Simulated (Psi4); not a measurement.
**CsCl (SMILES [Cl][Cs]): CCSD(T)/def2-TZVPP (core potential)**

What is the vertical singlet–triplet gap of CsCl at CCSD(T)/def2-TZVPP (core potential)? 

The calculation is run with Psi4 1.11.

1 further run of the same task is left out (it didn't finish).

## (1) The structure to begin with

The species is CsCl (2 atoms), meant as a singlet with charge 0. As SMILES, `[Cl][Cs]`. Geometry: the measured bond length.

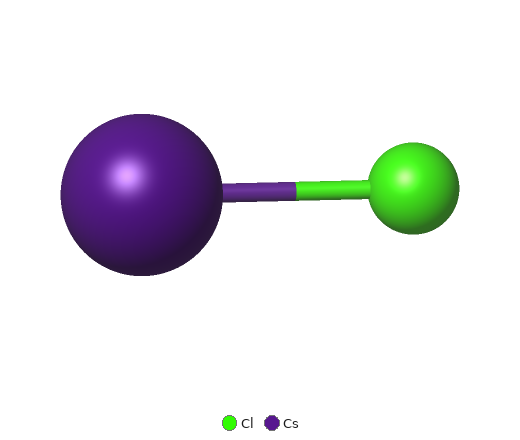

Viewed from a chosen angle; chlorine green, caesium purple.

## (2) The energy at CCSD(T)/def2-TZVPP (core potential)

The input, clcs.inp:

```
memory 1.6 GB

molecule {
  0 1
  Cl
  Cs 1 R2

  R2 = 2.906272
  symmetry c1
}

set basis def2-TZVPP
set puream true
set e_convergence 1e-09
set d_convergence 1e-08
set scf_type pk
set num_frozen_docc 5

E, wfn = energy('ccsd(t)', return_wfn=True)
```

The run is started by

```bash
psi4 clcs.inp clcs.out -n 1
```

clcs.out:

```text
[...]
    !!!  WARNING: ECP capability is in beta. Please check occupations closely.  !!!
[...]
  Running in c1 symmetry.
[...]
  Nuclear repulsion =   27.858408721726676
[...]
  Multiplicity = 1
[...]
  Nalpha       = 13
  Nbeta        = 13
[...]
    Number of basis functions: 78
[...]
   @RHF iter   1:  -479.39688351344870   -7.73795e-01   4.03535e-03 ADIIS/DIIS
[...]
   @RHF iter  10:  -479.45263310029213   -4.32010e-12   4.08983e-09 DIIS
[...]
    Orbital Energies [Eh]
    ---------------------
    Doubly Occupied:
       1A   -104.675880     2A    -10.404388     3A     -7.870801
       4A     -7.870637     5A     -7.870637     6A     -1.304204
       7A     -0.923735     8A     -0.671406     9A     -0.671406
      10A     -0.664328    11A     -0.332682    12A     -0.331584
      13A     -0.331584
[...]
  @RHF Final Energy:  -479.45263310029213
   => Energetics <=
    Nuclear Repulsion Energy =             27.8584087217266756
    One-Electron Energy =                -726.7755399744733040
    Two-Electron Energy =                 219.4644981524546097
    Total Energy =                       -479.4526331002920756
[...]
 Multipole Moments:
 ------------------------------------------------------------------------------------
     Multipole            Electronic (a.u.)      Nuclear  (a.u.)        Total (a.u.)
 ------------------------------------------------------------------------------------
 L = 1.  Multiply by 2.5417464519 to convert [e a0] to [Debye]
 Dipole X            :          0.0000000            0.0000000            0.0000000
 Dipole Y            :         -0.0000000            0.0000000           -0.0000000
 Dipole Z            :         67.8778695          -63.6205596            4.2573099
 Magnitude           :                                                    4.2573099
[...]
      * MP2 total energy                      = -479.789776472745643
[...]
      * CCSD total energy                     = -479.817724152622418
[...]
      * CCSD(T) total energy                  = -479.830108906032649
[...]
```

Run time: 21 s. Hardware: 1 thread of Intel Xeon Platinum 8259CL at 2.50GHz (Skylake/Cascade Lake), shared host; peak memory 0.51 GiB.

## (3) The triplet at the same level

The input, clcs.xyz:

```xyz
2
ClCs
Cl     0.000000     0.000000     0.000000
Cs     0.000000     0.000000     2.906272
```

The input, clcs.py:

```python
import psi4

psi4.set_memory('1600 MB')
psi4.set_num_threads(1)
psi4.set_output_file('psi4.out', False)

with open('clcs.xyz') as f:
    atoms = ''.join(f.readlines()[2:])
molecule = psi4.geometry('0 3\n' + atoms + 'symmetry c1\nno_reorient\nno_com')

options = {'reference': 'uhf', 'puream': True, 'e_convergence': 1e-09, 'd_convergence': 1e-08, 'scf_type': 'pk', 'num_frozen_docc': 5, 'maxiter': 100}
psi4.set_options(options)

energy_value = psi4.energy('ccsd(t)/def2-TZVPP')
print(f'ccsd(t)/def2-TZVPP energy: {energy_value:.10f} Eh')
```

The run is started by

```bash
python clcs.py
```

psi4.out:

```text
[...]
    !!!  WARNING: ECP capability is in beta. Please check occupations closely.  !!!
[...]
  Running in c1 symmetry.
[...]
  Nuclear repulsion =   27.858408721726665
[...]
  Multiplicity = 3
[...]
  Nalpha       = 14
  Nbeta        = 12
[...]
    Number of basis functions: 78
[...]
   @UHF iter   1:  -479.27436867154785   -6.51322e-01   2.41947e-03 DIIS/ADIIS
[...]
   @UHF iter  14:  -479.30548367392498   -2.01794e-11   5.13856e-09 DIIS
[...]
   @S^2 Observed:                2.010631835E+00
[...]
    Orbital Energies [Eh]
    ---------------------
    Alpha Occupied:
       1A   -104.927947     2A    -10.654498     3A     -8.140335
       4A     -8.115666     5A     -8.115666     6A     -1.330294
       7A     -1.184934     8A     -0.727266     9A     -0.687971
      10A     -0.687971    11A     -0.595206    12A     -0.545144
      13A     -0.545144    14A     -0.122905
    Alpha Virtual:
      15A      0.016414    16A      0.016414    17A      0.023993
      18A      0.043038    19A      0.043038    20A      0.044824
      21A      0.047243    22A      0.047243    23A      0.057615
      24A      0.127664    25A      0.127664    26A      0.129487
[...]
  @UHF Final Energy:  -479.30548367392498
   => Energetics <=
    Nuclear Repulsion Energy =             27.8584087217266649
    One-Electron Energy =                -722.5897955491443554
    Two-Electron Energy =                 215.4259031534927544
    Total Energy =                       -479.3054836739249822
  UHF NO Occupations:
  HONO-2 :   12  A 1.9956295
  HONO-1 :   13  A 1.0000000
[...]
 Multipole Moments:
 ------------------------------------------------------------------------------------
     Multipole            Electronic (a.u.)      Nuclear  (a.u.)        Total (a.u.)
 ------------------------------------------------------------------------------------
 L = 1.  Multiply by 2.5417464519 to convert [e a0] to [Debye]
 Dipole X            :         -0.0000114            0.0000000           -0.0000114
 Dipole Y            :          0.0000181            0.0000000            0.0000181
 Dipole Z            :        -50.5383110           49.4285231           -1.1097878
 Magnitude           :                                                    1.1097878
[...]
      * MP2 total energy                      = -479.612301863250536
[...]
      * CCSD total energy                     = -479.647377559942811
[...]
      * CCSD(T) total energy                     = -479.658324597239357
```

The script printed:

```text
ccsd(t)/def2-TZVPP energy: -479.6583245972 Eh
```

Wall time 65 s (1 thread of Intel Xeon Platinum 8259CL at 2.50GHz (Skylake/Cascade Lake), shared host); peak memory 0.53 GiB.

## (4) What came out

Level: CCSD(T)/def2-TZVPP (core potential), 5 core orbitals frozen.

| quantity | value |
| --- | --- |
| singlet: total energy | -479.83011 Eh |
| singlet: HOMO energy (Hartree–Fock orbitals) | -9.02 eV |
| singlet: LUMO energy (Hartree–Fock orbitals) | -0.17 eV |
| singlet: HOMO–LUMO gap (Hartree–Fock orbitals) | 8.86 eV |
| singlet: correlation energy (5 core orbitals frozen) | -377.5 mEh |
| singlet: (T) correction | -12.38 mEh |
| singlet: T1 diagnostic | 0.006 |
| triplet: total energy | -479.65832 Eh |
| triplet: HOMO energy (Hartree–Fock orbitals) (highest over α and β) | -3.34 eV |
| triplet: LUMO energy (Hartree–Fock orbitals) (lowest over α and β) | -2.26 eV |
| triplet: correlation energy (5 core orbitals frozen) | -352.8 mEh |
| triplet: (T) correction | -10.95 mEh |
| triplet: ⟨S²⟩ of the reference determinant | 2.011 |
| triplet: T1 diagnostic | 0.026 |
| vertical energy of the triplet above the singlet | 4.674 eV |

What this shows: At this shape the triplet lies 4.67 eV (108 kcal/mol) above the singlet. The triples (singlet) make up 3.3 % of the correlation energy. The triples (triplet) make up 3.1 % of the correlation energy.
